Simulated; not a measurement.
## Run report: Mn₂B, geometry relaxation (part 1 of 2)

Mn₂B (3 atoms in the cell), computed with DFT PBE, scalar-relativistic, plane waves, PAW, no spin polarisation.

The structure was made by a generator, so it may or may not be a known phase. Figures and captions count atoms from 1; the log counts them from 0 in places.

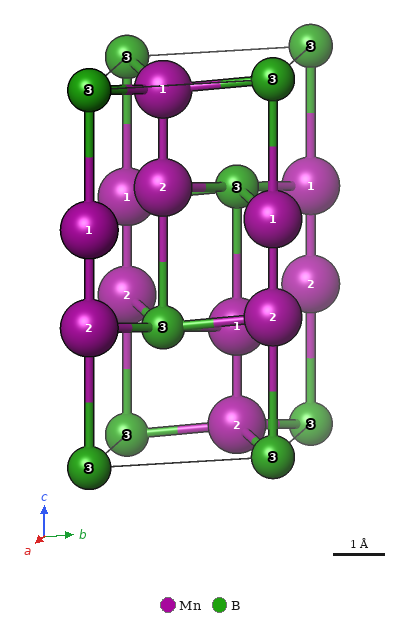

The input geometry (ball-and-stick view of the cell 3 times as large as that of the calculation, set on its symmetry axes, seen slightly off an axis; atoms are numbered from 1 in the order of the input).

### The input
```yaml
crystal:
  lattice:
    - [1.9090324413, 1.1021803939, 2.5169280369]
    - [-1.9090324413, 1.1021803939, 2.5169280369]
    - [0.0, -2.2043607878, 2.5169280369]
  atoms:
    - { symbol: Mn, position: [0.6299396971, 0.6299396971, 0.6299396971] }
    - { symbol: Mn, position: [0.3700603029, 0.3700603029, 0.3700603029] }
    - { symbol: B, position: [0.0, 0.0, 0.0] }
basis:
  ecutwfc: 420
kpoints:
  mp_grid: { grid: [18, 18, 18] }
hamiltonian:
  xc: pbe
scf:
  occupations: { method: gaussian, width: 0.1 }
output:
  forces: true
  stress: true
  eigenvalues: true
  write_density: true
  write_potential: true
  elf: true
  volumetric_format: npy
relax:
  adjacent_minimum: "off"
  f_tol: 0.01
  max_steps: 80
  cell: { stress_tol: 0.05 }
```

Run on 1 thread of Intel Xeon (Granite Rapids), 128 GiB of memory available, shared host.

Command:
```bash
dft run input.yaml --threads 1 --pin off --max-ram 2560MiB --backend cpu --events-out ev --progress --plain --runs-dir out
```

### Log
```
Engine: dft, x86_64-unknown-linux-gnu
Pseudopotentials: kind: paw
Pseudopotential: Mn, paw, valence charge 15, recommended cutoff 420 eV (normal), Mn.paw
Pseudopotential: B, paw, valence charge 3, recommended cutoff 420 eV (normal), B.paw
Functional definition: PBE
  parameter kappa = 0.804
  parameter beta = 0.06672455060314922
  exchange = pbe_x(kappa = kappa, mu = beta*pi^2/3)
  correlation = pbe_c(beta = beta)
Crystal: 3 atoms, lattice volume = 31.775 Å³
Basis set: ecut = 420 eV, 621 PW (Γ), exchange–correlation on 48×48×48 points (8 copies of the dense FFT grid, shifted against one another)
Bands: 21, of which v1, the nominal top of the filled ones, is band 17 counted from 1 (16 counted from 0)
Symmetry: 12 space group operations
Space group: R-3m (ITA 166), of the structure as read, at distance tolerance 3.2e-5 Å
k-points: 580 of 5832
Non-local potential: Mn, projectors of the file, l = 0: 3, l = 1: 2, l = 2: 3, l = 3: 1
Non-local potential: B, projectors of the file, l = 0: 2, l = 1: 2, l = 2: 1
PAW form: soft (Blöchl's): semilocal exchange-correlation on the pseudo side does not see the compensation charge
PAW one-centre angular grid: Mn, 590 points (default); XC on 64 Gauss nodes
PAW one-centre angular grid: B, 110 points (default); XC on 64 Gauss nodes
Initial density: superposition of atomic densities (neutral atoms: chi_scale 0, normalization atom), corrected by the library's trained network
Initial wavefunctions: pseudopotential atomic-orbital guess
Functional: x = pbe(κ = 0.804, μ = 0.2195149727645171), c = pbe(β = 0.06672455060314922)
SCF iter   1: F=—  HF=-7952.361624 eV  |F-HF|=—  |Δ(HF+E_count)|=         —  Δρ=1.12e-2  dr2=3.06e-2  ethr=1.77e-3  ⟨swp⟩=3.5  Hψ=43067  notcnv=0
preconditioner: auto → Kerker (q_TF=auto, 2.746 Å⁻¹)  [metal: Δε(μ)=0.006 eV  Ē_g=4.763 eV  σ=0.100 eV  W_gap=0.04  n_scr=14 (ndim 8)  ℏωp=27.2 eV  f_vac=0.000  D(μ)=1.68/eV (n_scr^D=14)]
SCF iter   2: F=—  HF=-7952.358041 eV  |F-HF|=—  |Δ(HF+E_count)|=   3.58e-3  Δρ=5.91e-3  dr2=8.91e-3  ethr=9.27e-5  ⟨swp⟩=1.0  Hψ=16851  notcnv=0  defer=1
SCF iter   3: F=—  HF=-7952.356687 eV  |F-HF|=—  |Δ(HF+E_count)|=   1.35e-3  Δρ=1.08e-3  dr2=4.58e-4  ethr=2.70e-5  ⟨swp⟩=2.1  Hψ=15628  notcnv=0  defer=1
SCF iter   4: F=—  HF=-7952.356610 eV  |F-HF|=—  |Δ(HF+E_count)|=   7.74e-5  Δρ=4.30e-4  dr2=3.84e-5  ethr=1.39e-6  ⟨swp⟩=2.0  Hψ=17597  notcnv=0  defer=1
SCF iter   5: F=—  HF=-7952.356603 eV  |F-HF|=—  |Δ(HF+E_count)|=   7.26e-6  Δρ=1.23e-4  dr2=4.57e-6  ethr=1.16e-7  ⟨swp⟩=2.3  Hψ=20369  notcnv=0  defer=1
SCF iter   6: F=—  HF=-7952.356602 eV  |F-HF|=—  |Δ(HF+E_count)|=   7.23e-7  Δρ=3.37e-5  dr2=3.00e-7  ethr=1.39e-8  ⟨swp⟩=2.2  Hψ=16170  notcnv=0  defer=1
SCF iter   7: F=-7952.356602 eV  HF=-7952.356602 eV  |F-HF|=3.01e-9  |Δ(HF+E_count)|=   5.38e-8  Δρ=5.36e-6  dr2=5.09e-9  ethr=3.03e-10  ⟨swp⟩=8.5  Hψ=78270  notcnv=0
SCF 1 converged in 7 iterations: F = -7952.356602 eV  dr2 = 5.09e-9
  greatest PAW one-centre occupation: 1.000 electrons in one spin orbital (limit 2), on the Mn atom at site 1 (counted from 0), in its partial waves of l = 0
relax step   1: F+E_penalty+E_count = -7952.35660191 eV  Δ(F+E_penalty+E_count) = +0.000e0 eV  max|allowed force component| = 1.111e-2 eV/Å  Δτ_max = 0.0000 Å  P = -0.221 GPa  Ω = 31.775 Å³  (7 SCF iters, dr2 threshold 1.00e-7 eV, accepted)
Crystal: 3 atoms, lattice volume = 31.744 Å³
Initial density: handed on by an earlier stage of this run
Initial wavefunctions: those handed on with the density
iter 1 solved again at ethr=1.00e-8 eV; its pass at ethr=3.10e-3 eV (dr2=3.30e-6 eV) is discarded
SCF iter   1: F=—  HF=-7952.356652 eV  |F-HF|=—  |Δ(HF+E_count)|=         —  Δρ=1.61e-4  dr2=3.56e-6  ethr=1.00e-8  ⟨swp⟩=2.0  Hψ=61438  notcnv=0
preconditioner: auto → Kerker (q_TF=auto, 2.746 Å⁻¹)  [metal: Δε(μ)=0.002 eV  Ē_g=4.776 eV  σ=0.100 eV  W_gap=0.01  n_scr=14 (ndim 8)  ℏωp=27.2 eV  f_vac=0.000  D(μ)=1.71/eV (n_scr^D=14)]
SCF iter   2: F=—  HF=-7952.356655 eV  |F-HF|=—  |Δ(HF+E_count)|=   2.41e-6  Δρ=7.36e-5  dr2=6.38e-7  ethr=1.00e-8  ⟨swp⟩=2.2  Hψ=15720  notcnv=0
iter 3 did not close the SCF: its close was put off for the readings that it lacked (scf_convergence_deferred on its scf_iter line)
SCF iter   3: F=-7952.356655 eV  HF=-7952.356655 eV  |F-HF|=4.87e-9  |Δ(HF+E_count)|=   4.15e-8  Δρ=1.63e-5  dr2=5.25e-8  ethr=1.93e-9  ⟨swp⟩=2.5  Hψ=20024  notcnv=0
iter 4 did not close the SCF: its close was put off for the readings that it lacked (scf_convergence_deferred on its scf_iter line)
SCF iter   4: F=-7952.356655 eV  HF=-7952.356655 eV  |F-HF|=8.63e-9  |Δ(HF+E_count)|=   1.28e-8  Δρ=6.43e-6  dr2=1.41e-8  ethr=1.59e-10  ⟨swp⟩=2.6  Hψ=20793  notcnv=0
iter 5 did not close the SCF: its close was put off for the readings that it lacked (scf_convergence_deferred on its scf_iter line)
SCF iter   5: F=-7952.356655 eV  HF=-7952.356655 eV  |F-HF|=5.37e-11  |Δ(HF+E_count)|=   1.72e-9  Δρ=1.70e-6  dr2=5.55e-10  ethr=4.27e-11  ⟨swp⟩=2.0  Hψ=16429  notcnv=0
SCF iter   6: F=-7952.356655 eV  HF=-7952.356655 eV  |F-HF|=2.36e-11  |Δ(HF+E_count)|=  6.18e-11  Δρ=5.45e-7  dr2=4.83e-11  ethr=1.68e-12  ⟨swp⟩=4.7  Hψ=59479  notcnv=0
SCF 2 converged in 6 iterations: F = -7952.356655 eV  dr2 = 4.83e-11
relax step   2: F+E_penalty+E_count = -7952.35665491 eV  Δ(F+E_penalty+E_count) = -5.301e-5 eV  max|allowed force component| = 6.892e-3 eV/Å  Δτ_max = 0.0006 Å  P = -0.054 GPa  Ω = 31.744 Å³  energy of the carried Pulay correction = +1.873e-5 eV  (6 SCF iters, dr2 threshold 1.42e-7 eV, accepted)
Crystal: 3 atoms, lattice volume = 31.731 Å³
iter 1 solved again at ethr=3.34e-9 eV; its pass at ethr=3.10e-3 eV (dr2=1.10e-6 eV) is discarded
SCF iter   1: F=—  HF=-7952.356664 eV  |F-HF|=—  |Δ(HF+E_count)|=         —  Δρ=9.51e-5  dr2=1.11e-6  ethr=3.34e-9  ⟨swp⟩=2.0  Hψ=61240  notcnv=0
preconditioner: auto → Kerker (q_TF=auto, 2.746 Å⁻¹)  [metal: Δε(μ)=0.001 eV  Ē_g=4.777 eV  σ=0.100 eV  W_gap=0.01  n_scr=14 (ndim 8)  ℏωp=27.2 eV  f_vac=0.000  D(μ)=1.71/eV (n_scr^D=14)]
SCF iter   2: F=—  HF=-7952.356667 eV  |F-HF|=—  |Δ(HF+E_count)|=   2.73e-6  Δρ=4.26e-5  dr2=1.73e-7  ethr=3.34e-9  ⟨swp⟩=2.2  Hψ=16575  notcnv=0
SCF iter   3: F=—  HF=-7952.356667 eV  |F-HF|=—  |Δ(HF+E_count)|=   2.60e-8  Δρ=9.49e-6  dr2=1.13e-8  ethr=5.24e-10  ⟨swp⟩=2.8  Hψ=21629  notcnv=0
iter 4 did not close the SCF: its close was put off for the readings that it lacked (scf_convergence_deferred on its scf_iter line)
SCF iter   4: F=-7952.356667 eV  HF=-7952.356667 eV  |F-HF|=1.05e-9  |Δ(HF+E_count)|=   5.85e-9  Δρ=2.90e-6  dr2=2.26e-9  ethr=3.42e-11  ⟨swp⟩=2.4  Hψ=19919  notcnv=0
iter 5 did not close the SCF: its close was put off for the readings that it lacked (scf_convergence_deferred on its scf_iter line)
SCF iter   5: F=-7952.356667 eV  HF=-7952.356667 eV  |F-HF|=9.09e-13  |Δ(HF+E_count)|=  1.21e-10  Δρ=5.77e-7  dr2=9.78e-11  ethr=6.84e-12  ⟨swp⟩=2.0  Hψ=15882  notcnv=0
SCF iter   6: F=-7952.356667 eV  HF=-7952.356667 eV  |F-HF|=3.64e-12  |Δ(HF+E_count)|=  1.46e-11  Δρ=2.47e-7  dr2=1.21e-11  ethr=1.00e-12  ⟨swp⟩=4.5  Hψ=56154  notcnv=0
SCF 3 converged in 6 iterations: F = -7952.356667 eV  dr2 = 1.21e-11
relax step   3: F+E_penalty+E_count = -7952.35666687 eV  Δ(F+E_penalty+E_count) = -1.196e-5 eV  max|allowed force component| = 1.335e-3 eV/Å  Δτ_max = 0.0004 Å  P = +0.003 GPa  Ω = 31.731 Å³  energy of the carried Pulay correction = +2.633e-5 eV  (6 SCF iters, accepted)
Initial wavefunctions: pseudopotential atomic-orbital guess (no wavefunctions were taken with the density)
iter 1 solved again at ethr=2.42e-8 eV; its pass at ethr=3.10e-3 eV (dr2=7.98e-6 eV) is discarded
SCF iter   1: F=—  HF=-7952.356637 eV  |F-HF|=—  |Δ(HF+E_count)|=         —  Δρ=2.60e-6  dr2=2.61e-10  ethr=2.42e-8  ⟨swp⟩=3.0  Hψ=82280  notcnv=0
eigensolver tolerance schedule: the retry pair's looser diagonalisation over-reported the residual by 30601.05 of it (diagonalisation noise at 0.31 of the residual, at the tolerance the schedule requests for it); recorded, not acted on — ethr = c·dr2/N_el stays at c = 1.0e-1
SCF iter   2: F=—  HF=-7952.356640 eV  |F-HF|=—  |Δ(HF+E_count)|=   3.66e-6  Δρ=1.45e-6  dr2=7.58e-11  ethr=1.00e-12  ⟨swp⟩=3.0  Hψ=26943  notcnv=0
iter 3 did not close the SCF: its close was put off for the readings that it lacked (scf_convergence_deferred on its scf_iter line)
SCF iter   3: F=-7952.356640 eV  HF=-7952.356640 eV  |F-HF|=9.09e-13  |Δ(HF+E_count)|=  3.43e-10  Δρ=2.30e-7  dr2=7.23e-12  ethr=1.00e-12  ⟨swp⟩=2.0  Hψ=12946  notcnv=0
iter 4 did not close the SCF: its close was put off for the readings that it lacked (scf_convergence_deferred on its scf_iter line)
SCF iter   4: F=-7952.356640 eV  HF=-7952.356640 eV  |F-HF|=2.73e-12  |Δ(HF+E_count)|=  3.64e-12  Δρ=5.41e-8  dr2=4.88e-13  ethr=1.00e-12  ⟨swp⟩=1.0  Hψ=12180  notcnv=0
iter 5 did not close the SCF: its close was put off for the readings that it lacked (scf_convergence_deferred on its scf_iter line)
SCF iter   5: F=-7952.356640 eV  HF=-7952.356640 eV  |F-HF|=1.82e-12  |Δ(HF+E_count)|=  9.09e-13  Δρ=1.61e-8  dr2=7.26e-14  ethr=1.00e-12  ⟨swp⟩=1.0  Hψ=12180  notcnv=0
iter 6 did not close the SCF: its close was put off for the readings that it lacked (scf_convergence_deferred on its scf_iter line)
SCF iter   6: F=-7952.356640 eV  HF=-7952.356640 eV  |F-HF|=1.82e-12  |Δ(HF+E_count)|=  9.09e-13  Δρ=5.90e-9  dr2=1.19e-14  ethr=1.00e-12  ⟨swp⟩=1.0  Hψ=12180  notcnv=0
SCF iter   7: F=-7952.356640 eV  HF=-7952.356640 eV  |F-HF|=1.82e-12  |Δ(HF+E_count)|=  9.09e-13  Δρ=1.18e-9  dr2=4.10e-16  ethr=1.00e-12  ⟨swp⟩=2.2  Hψ=36343  notcnv=0
SCF 4 converged in 7 iterations: F = -7952.356640 eV  dr2 = 4.10e-16
relax step   4: F+E_penalty+E_count = -7952.35664036 eV  Δ(F+E_penalty+E_count) = +2.650e-5 eV  max|allowed force component| = 1.342e-3 eV/Å  Δτ_max = 0.0000 Å  P = +0.002 GPa  Ω = 31.731 Å³  stress off target by 1.47e-2 GPa  SCF on the basis re-selected at this cell (its energy is not comparable with the rows above)  (7 SCF iters)
```

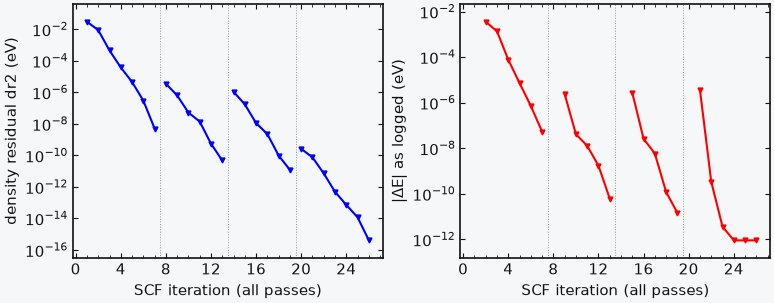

Convergence of the self-consistent field: density residual dr2 and size of the energy change against the SCF iteration. The dotted lines part the SCF passes of the relaxation: geometry steps, rejected trials and re-solves on a re-selected basis. The passes take 7, 6, 6 and 7 iterations.

The PBE cell relaxation behind this (3 atoms in its input) took 45 s (wall time) on one thread of Intel Xeon 6975P-C (Granite Rapids). The machine was shared with other jobs. The program was a development build.
